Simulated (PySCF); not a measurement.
# C₆H₉FO: a tour of settings, part 2 of 2

PySCF 2.14.0. Atoms count from 0. Earlier steps stand in the parts before.

## 5. J couplings: X3LYP/pcSseg-1

Job settings and geometry (Å):

```
{"job": {"kind": "j", "xc": "X3LYP", "basis": "pcSseg-1", "scf": {"guess": "vsap"}}, "charge": 0, "multiplicity": 1}
C     -3.104968     0.642215     0.430355
C     -1.952246     0.093249     0.147739
C     -1.181807    -1.094062    -0.266414
C     -0.502934     0.238161    -0.005549
F     -0.068109     0.897300    -1.148447
O      0.300384     0.462582     1.064094
C      1.546026    -0.239943     1.083763
C      2.607143     0.398611     0.197165
H     -3.180435     1.681069     0.704782
H     -4.020291     0.073171     0.398715
H     -1.264384    -1.428656    -1.290968
H     -1.030298    -1.887330     0.452410
H      1.384028    -1.285850     0.791979
H      1.853441    -0.206074     2.131839
H      2.735617     1.442968     0.468711
H      3.551736    -0.122410     0.329055
H      2.320099     0.347029    -0.849677
```

Method: X3LYP/pcSseg-1 indirect spin-spin coupling, non-relativistic, gas phase.

What it wrote:

```text
final grid: 138408 points
cycle   1  E = -400.0093536451  dE =  7.163e+00  |g| = 4.813e+00  |ddm| = 2.414e+01
cycle   2  E = -377.2076220420  dE =  2.280e+01  |g| = 1.061e+01  |ddm| = 2.491e+01
cycle   3  E = -406.8344616112  dE = -2.963e+01  |g| = 2.838e+00  |ddm| = 6.654e+00
cycle   4  E = -408.4229060461  dE = -1.588e+00  |g| = 1.316e+00  |ddm| = 2.901e+00
cycle   5  E = -408.7625986573  dE = -3.397e-01  |g| = 4.735e-01  |ddm| = 1.685e+00
cycle   6  E = -408.8005756318  dE = -3.798e-02  |g| = 3.277e-01  |ddm| = 6.581e-01
cycle   7  E = -408.8256139074  dE = -2.504e-02  |g| = 5.130e-02  |ddm| = 2.509e-01
cycle   8  E = -408.8259181243  dE = -3.042e-04  |g| = 3.322e-02  |ddm| = 5.981e-02
cycle   9  E = -408.8261268335  dE = -2.087e-04  |g| = 4.151e-03  |ddm| = 2.490e-02
cycle  10  E = -408.8261303081  dE = -3.475e-06  |g| = 1.536e-03  |ddm| = 5.498e-03
cycle  11  E = -408.8261308218  dE = -5.138e-07  |g| = 4.115e-04  |ddm| = 1.410e-03
cycle  12  E = -408.8261308605  dE = -3.872e-08  |g| = 9.973e-05  |ddm| = 5.799e-04
cycle  13  E = -408.8261308622  dE = -1.633e-09  |g| = 4.994e-05  |ddm| = 1.558e-04
cycle  14  E = -408.8261308627  dE = -4.867e-10  |g| = 1.028e-05  |ddm| = 4.452e-05
converged SCF energy = -408.8261308627

Indirect spin-spin couplings (Hz)
  i      j    bonds     total        FC       PSO       DSO        SD
  0 C    1 C    1    118.163   126.974    -9.022     0.210         -
  0 C    2 C    2     -4.039    -3.506    -0.446    -0.087         -
  0 C    3 C    2     -3.118    -3.393     0.314    -0.038         -
  0 C    4 F    3      1.341     4.725    -1.859    -0.190    -1.335
  0 C    5 O    3     -0.231    -0.272     0.024     0.017         -
  0 C    6 C    4      0.499     0.509     0.058    -0.068         -
  0 C    8 H    1    172.938   171.796     0.530     0.612         -
  0 C    9 H    1    168.993   167.797     0.596     0.600         -
  0 C   10 H    3      6.482     6.616     0.185    -0.318         -
  0 C   11 H    3      6.667     6.806     0.181    -0.320         -
  1 C    2 C    1     33.832    34.628    -1.049     0.252         -
  1 C    3 C    1     53.496    54.926    -1.796     0.367         -
  1 C    4 F    2     10.021    12.102    -1.768     0.020    -0.333
  1 C    5 O    2     -5.686    -5.907     0.234    -0.013         -
  1 C    6 C    3      4.625     4.763    -0.070    -0.068         -
  1 C    8 H    2     -4.867    -3.052    -1.452    -0.364         -
  1 C    9 H    2     -5.339    -3.544    -1.418    -0.378         -
  1 C   10 H    2     -8.399    -8.591     0.364    -0.172         -
  1 C   11 H    2     -8.663    -8.855     0.359    -0.168         -
  1 C   12 H    4     -0.309    -0.267     0.105    -0.146         -
  1 C   15 H    5      0.296     0.350     0.227    -0.282         -
  2 C    3 C    1     29.125    29.711    -0.907     0.322         -
  2 C    4 F    2     20.662    22.625    -1.169    -0.039    -0.755
  2 C    5 O    2      1.027     0.701     0.320     0.007         -
  2 C    6 C    3      3.997     4.092    -0.104     0.009         -
  2 C    8 H    3      9.141     9.404     0.209    -0.471         -
  2 C    9 H    3      5.208     5.357     0.006    -0.156         -
  2 C   10 H    1    172.832   171.015     0.856     0.960         -
  2 C   11 H    1    169.943   168.042     0.933     0.968         -
  3 C    4 F    1   -261.293  -285.138     8.050     1.248    14.546
  3 C    5 O    1     17.707    14.063     3.851    -0.207         -
  3 C    6 C    2     -3.330    -3.013    -0.345     0.029         -
  3 C    7 C    3     -0.006     0.011    -0.030     0.013         -
  3 C    8 H    3      6.291     6.270     0.037    -0.015         -
  3 C    9 H    3     11.348    11.370     0.324    -0.346         -
  3 C   10 H    2     -2.748    -2.909     0.168    -0.007         -
  3 C   11 H    2     -1.880    -2.082     0.185     0.016         -
  3 C   12 H    3      2.926     2.979    -0.357     0.305         -
  3 C   13 H    3      9.358     9.473     0.327    -0.442         -
  3 C   15 H    4     -0.411    -0.341     0.195    -0.265         -
  4 F    5 O    2    -29.974   -14.820    -7.483     0.010    -7.681
  4 F    6 C    3     -3.235    -3.242     0.163    -0.046    -0.110
  4 F    7 C    4      1.794     1.531     0.282     0.138    -0.156
  4 F    8 H    4     -0.299     0.917    -0.132    -0.333    -0.751
  4 F    9 H    4      1.115     1.207     0.491    -1.164     0.581
  4 F   10 H    3      4.279     3.624     1.507     0.300    -1.152
  4 F   11 H    3     -1.621    -1.314     1.408    -1.800     0.085
  4 F   12 H    4      1.385     1.499     0.708    -0.414    -0.408
  4 F   13 H    4      2.769     2.878     1.581    -1.598    -0.092
  4 F   14 H    5     -0.432    -0.560    -0.089     0.221    -0.004
  4 F   15 H    5      0.973     1.008     0.823    -0.885     0.027
  4 F   16 H    5      4.324     4.930    -2.806     1.857     0.343
  5 O    6 C    1     14.228    15.207    -0.831    -0.148         -
  5 O    7 C    2     -1.827    -1.934     0.116    -0.008         -
  5 O    8 H    4     -0.469    -0.481     0.012    -0.001         -
  5 O    9 H    4     -0.592    -0.627    -0.111     0.146         -
  5 O   10 H    3      1.040     0.955    -0.158     0.243         -
  5 O   11 H    3     -1.977    -1.904    -0.043    -0.030         -
  5 O   12 H    2     -1.645    -1.140    -0.551     0.046         -
  5 O   13 H    2    -12.091   -11.561    -0.502    -0.029         -
  5 O   14 H    3     -0.834    -0.740    -0.030    -0.064         -
  5 O   15 H    3     -5.900    -6.093    -0.031     0.224         -
  5 O   16 H    3     -0.983    -0.959    -0.027     0.003         -
  6 C    7 C    1     48.896    49.361    -0.673     0.208         -
  6 C    9 H    5      0.465     0.506     0.210    -0.250         -
  6 C   12 H    1    156.223   154.998     0.175     1.050         -
  6 C   13 H    1    160.491   159.340     0.181     0.970         -
  6 C   14 H    2     -5.174    -5.066    -0.022    -0.086         -
  6 C   15 H    2      1.466     1.439     0.116    -0.089         -
  6 C   16 H    2     -5.087    -4.948    -0.079    -0.060         -
  7 C   12 H    2     -0.197    -0.053    -0.006    -0.137         -
  7 C   13 H    2     -1.797    -1.648     0.034    -0.184         -
  7 C   14 H    1    142.865   140.891     1.277     0.697         -
  7 C   15 H    1    136.894   134.768     1.475     0.652         -
  7 C   16 H    1    144.152   142.236     1.174     0.741         -
  8 H    9 H    2     -1.708    -1.582     3.450    -3.577         -
  8 H   10 H    4     -3.823    -3.504     1.314    -1.633         -
  8 H   11 H    4     -3.897    -3.577     1.307    -1.626         -
  8 H   12 H    6     -0.258    -0.083     0.756    -0.931         -
  9 H   10 H    4     -2.976    -2.824     0.450    -0.602         -
  9 H   11 H    4     -3.052    -2.896     0.449    -0.605         -
  9 H   12 H    6     -0.232    -0.093     0.597    -0.737         -
 10 H   11 H    2    -12.286   -12.249     2.655    -2.692         -
 10 H   12 H    5      0.299     0.279    -0.140     0.160         -
 10 H   13 H    5     -0.235    -0.017     1.175    -1.393         -
 10 H   14 H    6     -0.189    -0.007     0.830    -1.013         -
 10 H   15 H    6     -0.162    -0.039     0.560    -0.683         -
 12 H   13 H    2    -10.596   -10.490     1.875    -1.981         -
 12 H   14 H    3     10.885    11.318     2.285    -2.717         -
 12 H   15 H    3      0.688     0.750     0.296    -0.358         -
 12 H   16 H    3      3.570     3.610     0.066    -0.106         -
 13 H   14 H    3      2.779     2.870     0.338    -0.429         -
 13 H   15 H    3      1.657     1.725     0.322    -0.391         -
 13 H   16 H    3     12.041    12.478     2.301    -2.739         -
 14 H   15 H    2    -12.218   -12.075     2.526    -2.669         -
 14 H   16 H    2    -12.031   -11.968     2.243    -2.306         -
 15 H   16 H    2    -12.324   -12.218     2.412    -2.518         -
```

Run time: 43 s. Hardware: 1 thread of Arm Neoverse V1, shared host; peak memory 0.88 GiB.

This basis has no tight s functions, so the Fermi-contact terms are rough.

Beyond four bonds or across contacts, the largest of 1 Hz or more: F4–H16 4.3 Hz.

A choice of the couplings up to four bonds, sorted by the number of bonds, with means over like pairs; isotopes 13C, 19F, 1H, 17O:

```csv
pair,bonds,J (Hz),Fermi contact (Hz),dihedral (°)
C3–F4,1,-261.3,-285.1,–
C0–H8,1,172.9,171.8,–
C2–H10,1,172.8,171.0,–
C2–H11,1,169.9,168.0,–
C0–H9,1,169.0,167.8,–
C6–H13,1,160.5,159.3,–
C6–H12,1,156.2,155.0,–
C7–H14,1,141.3,139.3,–
C0–C1,1,118.2,127.0,–
F4–O5,2,-30.0,-14.8,–
C2–F4,2,20.7,22.6,–
H10–H11,2,-12.3,-12.2,–
H14–H15,2,-12.2,-12.1,–
O5–H13,2,-12.1,-11.6,–
H12–H13,2,-10.6,-10.5,–
C1–F4,2,10.0,12.1,–
C1–H11,2,-8.7,-8.9,–
C1–H10,2,-8.4,-8.6,–
C3–H9,3,11.3,11.4,179
C3–H13,3,9.4,9.5,-161
C2–H8,3,9.1,9.4,-179
C0–H11,3,6.7,6.8,-74
C0–H10,3,6.5,6.6,72
C3–H8,3,6.3,6.3,-1
H13–H14,3,5.5,5.7,–
C2–H9,3,5.2,5.4,1
H12–H14,3,5.0,5.2,–
H8–H11,4,-3.9,-3.6,–
H8–H10,4,-3.8,-3.5,–
H9–H11,4,-3.1,-2.9,–
H9–H10,4,-3.0,-2.8,–
F4–H13,4,2.8,2.9,–
F4–C7,4,1.8,1.5,–
F4–H12,4,1.4,1.5,–
F4–H9,4,1.1,1.2,–
```

Means hide unlike values in this fixed geometry: H13–H14 from 1.7 to 12.0 Hz; H12–H14 from 0.7 to 10.9 Hz. They hold only if the pairs exchange fast.

The spin-dipole term was solved for some atoms only; pairs without it lack that part.

The response was solved for the nuclei of C, F, H alone, so couplings that need other nuclei can be missing.

Quadrupole couplings from the field gradients of the same density:

```csv
atom,isotope,eQq/h (MHz),η
O5,17O,-11.9,0.81
```

Shifts (OPBE/pcSseg-1, unscaled) and these couplings together give the proton spectrum at 400 MHz below.

1H NMR δ 6.31 (m, 1H), 5.84 (m, 1H), 4.17 (dqd, J = 10.6, 5.5, 2.8 Hz, 1H), 4.05 (dqd, J = 10.6, 5.0, 1.4 Hz, 1H), 1.71 (m, 1H), 1.66 (m, 1H), 1.47 (td, J = 5.3, 1.6 Hz, 3H).

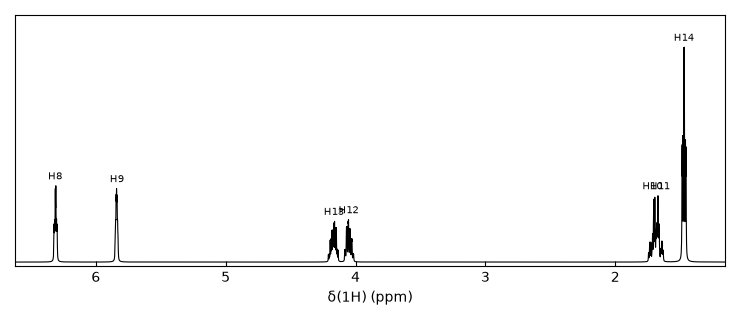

Simulated proton spectrum at 400 MHz, by exact diagonalisation of each spin system; lines 1.2 Hz wide, exchangeable protons uncoupled.

## 6. NMR shieldings: PW91/STO-3G

The job, as its differences from that of step 5:

```diff
@@ -1,4 +1,4 @@
-{"job": {"kind": "j", "xc": "X3LYP", "basis": "pcSseg-1", "scf": {"guess": "vsap"}}, "charge": 0, "multiplicity": 1}
+{"job": {"kind": "nmr", "xc": "PW91", "basis": "STO-3G", "pop": false, "scf": {"max_cycle": 50}}, "charge": 0, "multiplicity": 1}
 C     -3.104968     0.642215     0.430355
-C     -1.952246     0.093249     0.147739
+C     -1.606429    -0.071441     0.062954
 C     -1.181807    -1.094062    -0.266414
```

Method: GIAO PW91/STO-3G NMR shielding, non-relativistic, gas phase.

What it wrote:

```text
final grid: 138408 points
cycle   1  E = -403.0146380451  dE =  1.975e+00  |g| = 6.356e-01  |ddm| = 5.557e+00
cycle   2  E = -402.0683922737  dE =  9.462e-01  |g| = 1.523e+00  |ddm| = 3.341e+00
cycle   3  E = -403.0737656424  dE = -1.005e+00  |g| = 4.777e-01  |ddm| = 3.020e+00
cycle   4  E = -403.1105107368  dE = -3.675e-02  |g| = 3.834e-01  |ddm| = 1.272e+00
cycle   5  E = -403.1449650373  dE = -3.445e-02  |g| = 2.413e-01  |ddm| = 9.210e-01
cycle   6  E = -403.1663809534  dE = -2.142e-02  |g| = 3.206e-02  |ddm| = 3.558e-01
cycle   7  E = -403.1667054498  dE = -3.245e-04  |g| = 9.647e-03  |ddm| = 5.935e-02
cycle   8  E = -403.1667366786  dE = -3.123e-05  |g| = 3.837e-03  |ddm| = 2.017e-02
cycle   9  E = -403.1667408095  dE = -4.131e-06  |g| = 1.366e-03  |ddm| = 7.356e-03
cycle  10  E = -403.1667415790  dE = -7.695e-07  |g| = 3.926e-04  |ddm| = 1.909e-03
cycle  11  E = -403.1667416339  dE = -5.490e-08  |g| = 1.326e-04  |ddm| = 7.909e-04
cycle  12  E = -403.1667416398  dE = -5.937e-09  |g| = 4.506e-05  |ddm| = 2.592e-04
cycle  13  E = -403.1667416405  dE = -6.568e-10  |g| = 9.129e-06  |ddm| = 5.957e-05
converged SCF energy = -403.1667416405

GIAO shielding tensors (ppm)
atom      isotropic    diamagn.    paramagn.     s11        s22        s33       span
  0 C       22.752     251.429    -228.677   -209.797     85.426    192.627    402.425
  1 C       94.804     265.165    -170.361    -29.986    135.974    178.424    208.410
  2 C      214.871     255.108     -40.236    179.568    211.185    253.861     74.293
  3 C      172.873     253.804     -80.932    138.204    165.178    215.236     77.031
  4 F      250.467     457.986    -207.520    122.059    292.920    336.420    214.361
  5 O      306.684     375.542     -68.859    237.818    309.086    373.147    135.330
  6 C      170.340     245.640     -75.300    140.436    155.340    215.244     74.807
  7 C      212.147     244.233     -32.086    204.101    207.413    224.927     20.826
  8 H       21.929      31.803      -9.875      8.505     26.447     30.835     22.330
  9 H       22.823      30.023      -7.200     10.378     26.672     31.418     21.040
 10 H       31.086      31.606      -0.520     25.046     27.281     40.931     15.884
 11 H       30.903      31.830      -0.927     24.244     28.537     39.928     15.684
 12 H       30.967      32.210      -1.243     26.036     30.979     35.887      9.851
 13 H       30.089      29.801       0.288     25.211     28.389     36.668     11.457
 14 H       31.728      29.604       2.124     27.047     29.116     39.022     11.976
 15 H       32.032      28.572       3.460     27.113     28.413     40.570     13.457
 16 H       31.912      31.196       0.717     26.550     31.712     37.474     10.924
```

Run time: 9.3 s. Hardware: 1 thread of Arm Neoverse V1, shared host; peak memory 0.37 GiB.

It converged, yet the result is unsound: one atom of the first bond was moved so that the bond is 1.3 times as long; the basis STO-3G is minimal. Its HOMO lies at -2.62 eV, against -6.34 eV in step 3 (OPBE/pcSseg-1), a different level, so the two don't compare directly.

## 7. Side by side: NMR shifts

Shifts (ppm) of some atoms, chosen among heavy atoms and hydrogens apart, with basis size and wall time:

```csv
run,C1,C3,C6,H8,H9,F4,O5,functions,time
OPBE/pcSseg-1,136.8,104.0,70.2,6.31,5.84,-145.2,112.0,181,41 s
B97-D/pcSseg-1,138.7,107.2,72.8,6.13,5.67,-147.6,115.9,181,36 s
```

## 8. Results

The summary covers parts 1 to 2.

| quantity | value |
| --- | --- |
| 13C shifts against TMS (OPBE/pcSseg-1) | 136.8, 108.8, 104.0, 70.2, 20.0, 19.9 ppm |
| 1H shifts against TMS (OPBE/pcSseg-1, means over atoms taken as alike) | 6.31, 5.84, 4.17, 4.05, 1.71, 1.66, 1.47 ppm |
| 19F shifts against CFCl3 (OPBE/pcSseg-1) | -145.2 ppm |
| 17O shifts against H2O (OPBE/pcSseg-1) | 112.0 ppm |
| largest coupling of the table (X3LYP/pcSseg-1) | 1J(C,F) C3–F4, -261.3 Hz |
| range of the shift of O5 | 112.0 to 115.9 ppm |
| property runs in this session | 5, of which 0 failed and 2 gave unsound results |

**Reading.** Single values in the summary come from the first sound run of each kind (OPBE/pcSseg-1; X3LYP/pcSseg-1), which need not be the best level. The most deshielded carbon is C1 (fully substituted alkene carbon), at 136.8 ppm: as expected for a trigonal carbon in a double bond. At OPBE/pcSseg-1: The largest span, 227 ppm, is at F4, where the paramagnetic term is -183 ppm. Of the pairs tabulated at X3LYP/pcSseg-1, C3–F4 couples most strongly (-261.3 Hz; Fermi contact -285.1 Hz). Couplings across rotatable bonds belong to this one conformer; where others are populated, the observed values are averages. Across the 2 runs the shift of O5 moves most, between 112.0 (OPBE/pcSseg-1) and 115.9 ppm (B97-D/pcSseg-1). Couplings from bases without tight functions are rough.
